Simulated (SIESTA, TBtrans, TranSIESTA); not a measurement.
# 2 layers of NaF(001) between Mo(100) leads (partly relaxed at zero bias, lead layers held): electron transport, part 2 of 3

How does 2 layers of NaF(001) between Mo(100) leads (partly relaxed at zero bias, lead layers held) carry current as the voltage rises? The current runs along the third cell vector; the first and last atoms are layers of the leads.

SIESTA 5.4.2, TranSIESTA 5.4.2 and TBtrans 5.4.2; LDA, numerical atomic orbitals (DZP), PseudoDojo norm-conserving files converted to PSML; periodic bulk run (the session's first sound run).

So far. Step 2 (Relaxing the channel): One of the self-consistent cycles on the way hit its cap; the geometry one move past that of the least force is carried on. Step 3 (Bulk run of the lead): SIESTA lists orbital radii in bohr. The longest on the lead's atoms, 7.67 bohr, is 4.06 Å, so two such orbitals overlap up to 8.12 Å; the nearest atoms of layers two apart are 8.21 Å apart. The projectors of the pseudopotentials let the Hamiltonian reach a little farther than the overlap.

### 4. The junction at zero bias

This step: LDA, numerical atomic orbitals (DZP), PseudoDojo norm-conserving files converted to PSML; open system by non-equilibrium Green functions (TranSIESTA 5.4.2).

System of this step: 2 layers of NaF(001) between Mo(100) leads as built, then partly relaxed. The cell holds 16 atoms: 12 Mo, 2 F and 2 Na. Its edges and angles: a = 3.160 Å, b = 3.160 Å, c = 24.730 Å, α = 90.0°, β = 90.0°, γ = 90.0°. Regions: left electrode layer, 4 atoms (4 Mo); scattering region, 8 atoms (4 Mo, 2 F and 2 Na); right electrode layer, 4 atoms (4 Mo). The structure's axis is c.

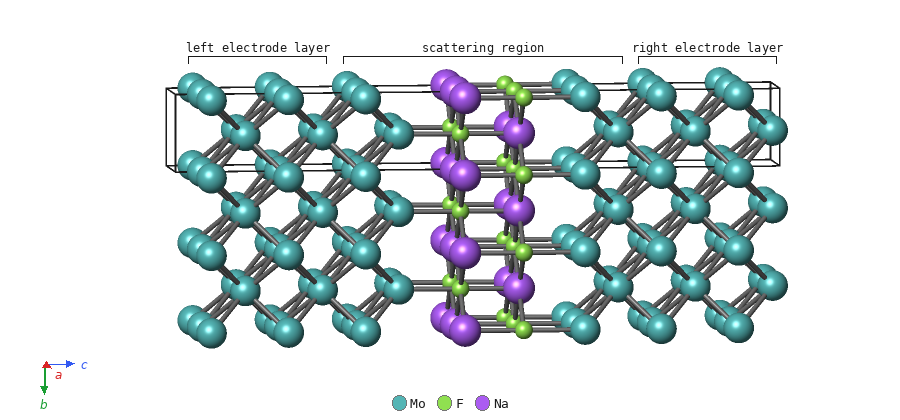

The cell of this step (molybdenum teal, fluorine green, sodium purple). 2×3×1 cells are drawn. Some periodic images of atoms are drawn too.

The scattering region is made self-consistent with the leads attached; the density comes from a contour in the complex plane, and the charge is free to flow in or out.

DEV.fdf

```
SystemLabel DEV
NumberOfAtoms 16
NumberOfSpecies 3
%block ChemicalSpeciesLabel
  1 42 Mo
  2 9 F
  3 11 Na
%endblock ChemicalSpeciesLabel
LatticeConstant 1.0 Ang
%block LatticeVectors
  3.160000 0.000000 0.000000
  0.000000 3.160000 0.000000
  0.000000 0.000000 24.730000
%endblock LatticeVectors
AtomicCoordinatesFormat Ang
%block AtomicCoordinatesAndAtomicSpecies
  0.000000 0.000000 0.790000 1
  1.580000 1.580000 2.370000 1
  0.000000 0.000000 3.950000 1
  1.580000 1.580000 5.530000 1
  0.000000 0.000000 7.103751 1
  1.580000 1.580000 8.647920 1
  1.580000 1.580000 11.161189 2
  0.000000 0.000000 11.168132 3
  0.000000 0.000000 13.568813 2
  1.580000 1.580000 13.561860 3
  0.000000 0.000000 16.082081 1
  1.580000 1.580000 17.626253 1
  0.000000 0.000000 19.200000 1
  1.580000 1.580000 20.780000 1
  0.000000 0.000000 22.360000 1
  1.580000 1.580000 23.940000 1
%endblock AtomicCoordinatesAndAtomicSpecies
XC.Functional LDA
XC.Authors PW92
PAO.BasisSize DZP
PAO.EnergyShift 0.01 Ry
PAO.SplitNorm 0.15
Mesh.Cutoff 300 Ry
ElectronicTemperature 300 K
Spin non-polarized
MaxSCFIterations 200
SCF.MustConverge true
SCF.DM.Tolerance 0.002
SCF.H.Tolerance 0.03 eV
TS.SCF.DM.Tolerance 0.0001
TS.SCF.H.Tolerance 2.205e-04 Ry
SCF.Mixer.Method Pulay
SCF.Mixer.Weight 0.05
SCF.Mixer.History 10
WriteMullikenPop 1
%block kgrid.MonkhorstPack
  8 0 0 0.0
  0 8 0 0.0
  0 0 2 0.0
%endblock kgrid.MonkhorstPack
%block TS.Elecs
  Left
  Right
%endblock TS.Elecs
%block TS.Elec.Left
  HS ELEC.TSHS
  DM-init bulk
  chemical-potential Left
  semi-inf-direction -A3
  electrode-position 1
  bulk true
  Eta 0.0001 eV
  Out-of-core true
  tbt.Out-of-core false
%endblock TS.Elec.Left
%block TS.Elec.Right
  HS ELEC.TSHS
  DM-init bulk
  chemical-potential Right
  semi-inf-direction +A3
  electrode-position end -1
  bulk true
  Eta 0.0001 eV
  Out-of-core true
  tbt.Out-of-core false
%endblock TS.Elec.Right
%block TS.ChemPots
  Left
  Right
%endblock TS.ChemPots
%block TS.ChemPot.Left
  mu V/2
  contour.eq
    begin
      C-Left
      T-Left
    end
%endblock TS.ChemPot.Left
%block TS.Contour.C-Left
  part circle
  from -80.0 eV + V/2 to -10 kT + V/2
  points 40
  method g-legendre
%endblock TS.Contour.C-Left
%block TS.Contour.T-Left
  part tail
  from prev to inf
  points 10
  method g-fermi
%endblock TS.Contour.T-Left
%block TS.ChemPot.Right
  mu -V/2
  contour.eq
    begin
      C-Right
      T-Right
    end
%endblock TS.ChemPot.Right
%block TS.Contour.C-Right
  part circle
  from -80.0 eV - V/2 to -10 kT - V/2
  points 40
  method g-legendre
%endblock TS.Contour.C-Right
%block TS.Contour.T-Right
  part tail
  from prev to inf
  points 10
  method g-fermi
%endblock TS.Contour.T-Right
TS.Elecs.Neglect.Principal true
TS.Contours.Eq.Pole 2.5 eV
%block TS.Contours.nEq
  neq
%endblock TS.Contours.nEq
%block TS.Contour.nEq.neq
  part line
  from -|V|/2 - 5 kT to |V|/2 + 5 kT
  delta 0.02 eV
  method mid-rule
%endblock TS.Contour.nEq.neq
Diag.ParallelOverK true
SaveElectrostaticPotential true
DM.UseSaveDM true
SolutionMethod transiesta
TS.Voltage 0 eV
TS.SCF.dQ.Converge false
TS.Contours.nEq.Eta 0.005 eV
```

The run is started by

```bash
> OMP_NUM_THREADS=1 mpirun -n 4 siesta DEV.fdf > main.scf0.out
```

Output:

```text
[set-up: chosen lines alone; mixer, timer, moment and ruler lines and repeats of a warning are left out throughout]
                           *  WELCOME TO SIESTA  *
reinit: Reading from file DEV.fdf
reinit: System Label: DEV
Semicore shell(s) with  8 electrons included in the valence for Mo
Semicore shell(s) with  8 electrons included in the valence for Na
# WARNING: This information might be incomplete!
siesta: System type = bulk
initatomlists: Number of atoms, orbitals, and projectors:     16   272   258
redata: Spin configuration                          = none
redata: Mesh Cutoff                                 =   300.0000 Ry
redata: Max. number of SCF Iter                     =      200
Total number of electrons:   200.000000
siesta: k-grid: Number of k-points = 77
Electrode: Left has very few k-points in the semi-infinite direction, at least 20 is recommended.
ts: Voltage                                         =    0.0000 Volts
ts: Electronic temperature                          =  300.000000 K
ts: Solution method                                 =    BTD
ts:           >> Electrodes <<
ts: >> Left
ts:   Semi-infinite direction for electrode         = negative wrt. E3
ts:   Chemical shift                                =    0.000000 eV
ts:   Electronic temperature                        =  300.000000 K
ts:   Bulk H, S in electrode region                 =    T
ts: >> Right
ts:   Semi-infinite direction for electrode         = positive wrt. E3
ts:   Chemical shift                                =    0.000000 eV
ts:   Electronic temperature                        =  300.000000 K
ts:   Bulk H, S in electrode region                 =    T
ts:            >> Residual contour <<
ts:    Number of poles                              =   16
ts:          >> Equilibrium contour <<
 Left principal cell is perfect!
 Right principal cell is perfect!
Attempting to read DM, EDM from TSDE file... Failed...
Attempting to read DM from file... Failed...
transiesta: Initialization run using siesta
InitMesh: MESH = 36 x 36 x 270 = 349920
InitMesh: Mesh cutoff (required, used) =   300.000   329.444 Ry
[...]
iscf     Eharris(eV)        E_KS(eV)     FreeEng(eV)     dDmax    Ef(eV) dHmax(eV)
   scf:    1   -26655.726430   -26757.795591   -26757.819817  0.552504 -2.429482 48.481711
   scf:    2   -26171.292905   -26595.809731   -26595.844245  0.517557 -1.519519162.073402
   scf:    3   -26767.092543   -26772.676224   -26772.694103  0.377829 -2.406621 11.764792
   scf:    4   -26782.854751   -26778.068180   -26778.083460  0.102200 -2.576844  9.049303
   scf:    5   -26786.327174   -26783.202520   -26783.217143  0.146233 -2.852618 12.159873
   scf:    6   -26786.172525   -26785.465273   -26785.486783  0.176302 -3.375371 18.548873
   scf:    7   -26786.803598   -26786.309740   -26786.330948  0.047434 -3.513947 16.647008
   scf:    8   -26749.402570   -26777.990627   -26778.021433  0.142466 -3.827062 36.680737
   scf:    9   -26783.515434   -26788.211638   -26788.238631  0.107507 -3.826958  7.706694
   scf:   10   -26787.641486   -26787.945024   -26787.971686  0.004602 -3.827442  9.707928
   scf:   11   -26788.829415   -26788.577080   -26788.604825  0.019215 -3.831099  2.850370
   scf:   12   -26788.244084   -26788.436510   -26788.463866  0.007374 -3.836211  5.138675
   scf:   13   -26788.677504   -26788.586676   -26788.614443  0.005497 -3.842781  2.336411
   scf:   14   -26788.611841   -26788.621399   -26788.649254  0.010222 -3.851179  0.399472
   scf:   15   -26788.622564   -26788.622343   -26788.650134  0.000579 -3.850574  0.048022
   scf:   16   -26788.620396   -26788.621833   -26788.649500  0.001071 -3.851827  0.383054
   scf:   17   -26788.622789   -26788.622535   -26788.650229  0.000706 -3.852764  0.090802
   scf:   18   -26788.621690   -26788.622207   -26788.649867  0.000427 -3.852368  0.279930
   scf:   19   -26788.622616   -26788.622598   -26788.650274  0.000617 -3.854194  0.015240
SCF Convergence by DM+H criterion
max |DM_out - DM_in|         :     0.0006166450
max |H_out - H_in|      (eV) :     0.0152397376
SCF cycle converged after 19 iterations
[...]
*  WELCOME TO TRANSIESTA  *
[...]
transiesta: Initializing bulk DM in electrodes.
[...]
transiesta: Charge distribution, target =    200.00000
Total charge                  [Q]  :    199.94038
Device                        [D]  :     86.31109
Left                          [E1] :    54.29402
Left                 / device [C1] :     1.66763
Right                         [E2] :    54.29402
Right                / device [C2] :     1.66764
Other                         [O]  :      1.70598
Excess charge                [dQ]  : -5.96168E-02
ts-q:         D        E1        C1        E2        C2         dQ
ts-q:    86.786    54.294     1.484    54.294     1.471  0.354E-01
[...]
iscf     Eharris(eV)        E_KS(eV)     FreeEng(eV)     dDmax    Ef(eV) dHmax(eV)
ts-scf:    1   -33420.105573   -33431.502768   -33431.502768  0.102014 -3.854194  6.832648
ts-q:  1157.168    54.294 -1175.792    54.294  -968.884 -0.108E+04
ts-scf:    2 15768715.477329  3261060.914998  3261060.914998477.899507 -3.854194**********
[... further lines left out ...]
ts-q:    86.368    54.294     1.662    54.294     1.663 -0.132E-01
ts-scf:   13   -33445.088542   -33445.047523   -33445.047523  0.003612 -3.854194  0.051129
ts-q:    86.368    54.294     1.663    54.294     1.662 -0.134E-01
ts-scf:   14   -33445.024620   -33445.036081   -33445.036081  0.000214 -3.854194  0.052286
ts-q:    86.366    54.294     1.660    54.294     1.663 -0.168E-01
ts-scf:   15   -33444.961560   -33444.999041   -33444.999041  0.003291 -3.854194  0.180983
ts-q:    86.369    54.294     1.664    54.294     1.664 -0.864E-02
ts-scf:   16   -33445.164676   -33445.082058   -33445.082058  0.000936 -3.854194  0.013225
ts-q:    86.368    54.294     1.665    54.294     1.665 -0.893E-02
ts-scf:   17   -33445.086785   -33445.084423   -33445.084423  0.000167 -3.854194  0.016030
ts-q:    86.368    54.294     1.665    54.294     1.665 -0.866E-02
ts-scf:   18   -33445.104680   -33445.094551   -33445.094551  0.000095 -3.854194  0.013286
ts-q:    86.368    54.294     1.665    54.294     1.665 -0.824E-02
ts-scf:   19   -33445.123976   -33445.109264   -33445.109264  0.000268 -3.854194  0.008463
ts-q:    86.369    54.294     1.665    54.294     1.665 -0.822E-02
ts-scf:   20   -33445.118937   -33445.114100   -33445.114100  0.000186 -3.854194  0.007805
ts-q:    86.369    54.294     1.664    54.294     1.664 -0.817E-02
ts-scf:   21   -33445.123208   -33445.118654   -33445.118654  0.000327 -3.854194  0.007895
ts-q:    86.369    54.294     1.665    54.294     1.665 -0.807E-02
ts-scf:   22   -33445.122133   -33445.120394   -33445.120394  0.000070 -3.854194  0.006606
ts-q:    86.369    54.294     1.665    54.294     1.665 -0.755E-02
ts-scf:   23   -33445.149411   -33445.134903   -33445.134903  0.000196 -3.854194  0.002009
ts-q:    86.369    54.294     1.665    54.294     1.665 -0.739E-02
ts-scf:   24   -33445.143317   -33445.139110   -33445.139110  0.000067 -3.854194  0.001342
SCF Convergence by DM+H criterion
max |DM_out - DM_in|         :     0.0000666223
max |H_out - H_in|      (eV) :     0.0013417803
     Q(TS) - Q(dev)          :    -0.0073903853
SCF cycle converged after 24 iterations
[...]
siesta: E_KS(eV) =           -26789.9073
[...]
Max    1.497946    constrained
[...]
Max    1.497946    constrained
[...]
transiesta: Charge distribution, target =    200.00000
Total charge                  [Q]  :    199.99261
Device                        [D]  :     86.36944
Left                          [E1] :    54.29402
Left                 / device [C1] :     1.66456
Right                         [E2] :    54.29402
Right                / device [C2] :     1.66459
Other                         [O]  :      1.70598
Excess charge                [dQ]  : -7.39039E-03
[...]
siesta: Final energy (eV):
siesta:  Band Struct. =   -5633.000044
siesta:       Kinetic =    9615.480329
siesta:       Hartree =    7638.889105
siesta:         Edftu =       0.000000
siesta:       Eso     =       0.000000
siesta:    Ext. field =       0.000000
siesta:         Exch. =   -3603.477562
siesta:         Corr. =    -394.645774
siesta:     Bulk bias =       0.000000
siesta:   Exch.-corr. =   -3998.123335
siesta:  Ion-electron =  -26240.816900
siesta:       Ion-ion =  -13805.336541
siesta:       Ekinion =       0.000000
siesta: D3 dispersion =       0.000000
siesta:         Total =  -26789.907341
ts:         E-dN  =       0.000000
ts:     Band Stru =   -2425.042877
ts:       Kinetic =    4818.746346
ts:      Ion-elec =  -28099.314685
ts:         Total =  -33445.139110
siesta:         Fermi =      -3.854194
siesta: Atomic forces (eV/Ang):
siesta:      1   -0.000000   -0.000000   -0.006407
siesta:      2   -0.000000   -0.000000   -0.087193
siesta:      3   -0.000000    0.000001   -0.103825
siesta:      4    0.000000    0.000002    0.977159
siesta:      5    0.000000   -0.000002    0.509170
siesta:      6   -0.000000   -0.000000   -1.497946
siesta:      7    0.000000    0.000001   -0.154928
siesta:      8    0.000000   -0.000001   -0.190353
siesta:      9    0.000000    0.000001    0.154871
siesta:     10    0.000000   -0.000001    0.190427
siesta:     11   -0.000000   -0.000000    1.497772
siesta:     12    0.000000   -0.000002   -0.508634
siesta:     13    0.000000    0.000002   -0.977320
siesta:     14   -0.000000    0.000001    0.103470
siesta:     15   -0.000000   -0.000000    0.087279
siesta:     16   -0.000000   -0.000000    0.006471
siesta: ----------------------------------------
siesta:    Tot   -0.000000    0.000000    0.000012
[...]
WARNING: BASIS_ENTHALPY and BASIS_HARRIS_ENTHALPY files are deprecated. They will be removed in future releases.
[...]
Mulliken Atomic Populations:
Atom #   charge [q] valence [e]  Species
     1     0.000066   13.999934  Mo
     2     0.000069   13.999931  Mo
     3    -0.002028   14.002028  Mo
     4     0.022601   13.977399  Mo
     5    -0.044588   14.044588  Mo
     6     0.018391   13.981609  Mo
     7    -0.340691    7.340691  F
     8     0.349879    8.650121  Na
     9    -0.340690    7.340690  F
    10     0.349879    8.650121  Na
    11     0.018394   13.981606  Mo
    12    -0.044585   14.044585  Mo
    13     0.022586   13.977414  Mo
    14    -0.002027   14.002027  Mo
    15     0.000069   13.999931  Mo
    16     0.000066   13.999934  Mo
--------------------
 Total     0.007390
[...]
Job completed
Job completed
```

It took 2.6 min on 4 MPI ranks of Arm Neoverse V2, shared host; peak memory 1.1 GiB.

This step gave:

* orbitals: 272
* excess charge of the open region: -0.00739 e

The potential energy less E_F, planar mean oscillates, so the rows of the table below give means over windows of 1.6 Å about each position, cut where the curve ends. Its maxima inside the range that stand out by 2 % of the span (Å: eV): 1.6: -7.67, 3.1: -7.76, 4.8: -7.66, 6.3: -7.69, 7.9: -7.76, 10.1: 1.02, 12.4: 0.606, 14.7: 1.02, 16.9: -7.76, 18.4: -7.69, 20.0: -7.66, 21.6: -7.76, 23.2: -7.67. Its minima: 0.8: -27.6, 2.4: -27.8, 3.9: -27.8, 5.5: -27.6, 7.1: -27.4, 8.6: -27.0, 11.2: -14.4, 13.6: -14.4, 16.1: -27.0, 17.6: -27.4, 19.2: -27.6, 20.8: -27.8, 22.3: -27.8, 23.9: -27.6.

Electrostatic, planar mean. Potential energy less E_F, planar mean against z; means over each step:

| z (Å) | potential energy less E_F, planar mean (eV) |
| --- | --- |
| 0.80 | -16.7 |
| 2.40 | -16.7 |
| 4.00 | -16.7 |
| 5.60 | -16.7 |
| 7.20 | -16.6 |
| 8.80 | -14.9 |
| 10.40 | -3.16 |
| 12.00 | -2.79 |
| 13.60 | -6.35 |
| 15.20 | -5.81 |
| 16.80 | -17.1 |
| 18.40 | -17.0 |
| 20.00 | -17.0 |
| 21.60 | -17.0 |
| 23.20 | -17.0 |

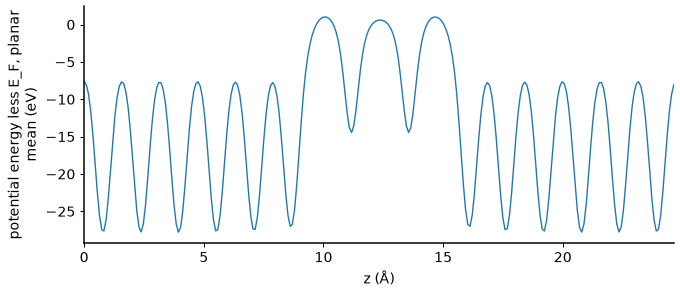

Potential energy less E_F, planar mean, plotted against z.

The open region is not held to a fixed charge; it ends 0.0074 electron under neutrality, which is small. The largest force on an atom between the electrode layers and over 3 Å from them is 1.5 eV/Å.

[end of part 2 of 3]

[Logs are printed without paths, hosts, clocks, repeated set-up lines and the standing remarks that a program may print on its own settings, such as how far it seeks lower states.]

[Hosts, paths, dates, database ids (printed as entryN), source tags and the programs' standing remarks are cut or masked in the printed files.]

[The hand estimate by Mott's formula is printed only where it lies within 25 % of the full integral.]
